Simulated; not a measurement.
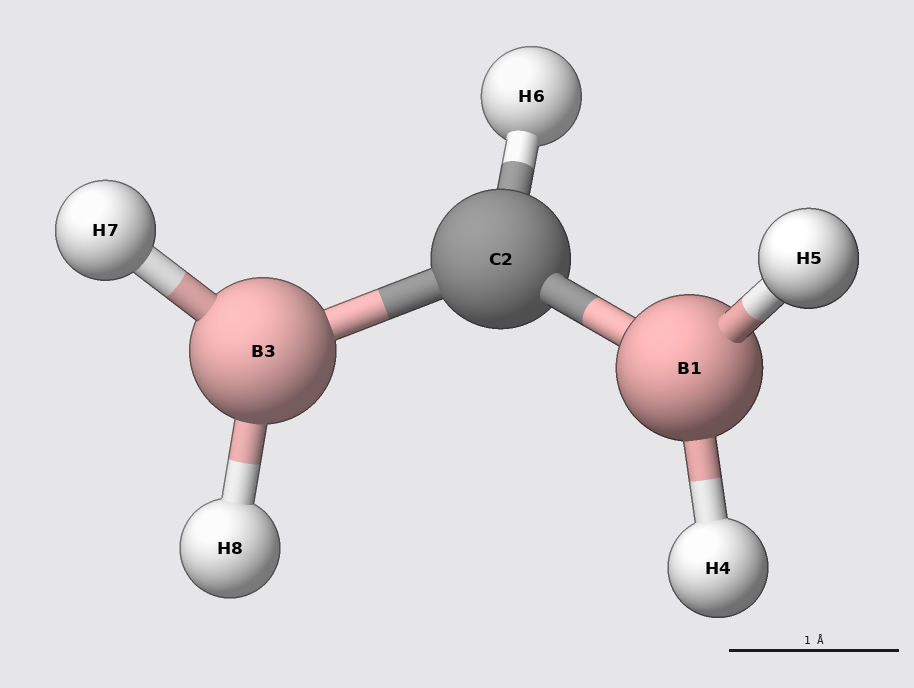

The atoms are numbered. State: neutral, doublet. The geometry was computed by an optimisation with PBE0-D4/def2-TZVP. No frequency run is at hand to confirm it as a minimum.

Which atoms are bonded, and how long are the bonds?

| bond | length (Å) | order |
| --- | --- | --- |
| B1–C2 | 1.515 | single |
| B1–H4 | 1.199 | single |
| B1–H5 | 1.199 | single |
| C2–B3 | 1.515 | single |
| C2–H6 | 1.093 | single |
| B3–H7 | 1.199 | single |
| B3–H8 | 1.199 | single |

Timing: a run of the PBE0-D4/def2-TZVP relaxation behind this (8 atoms in its input) took 23 s of wall time on 2 threads of Arm Neoverse V1. The host was shared, so the time is rough. The program was a development build.
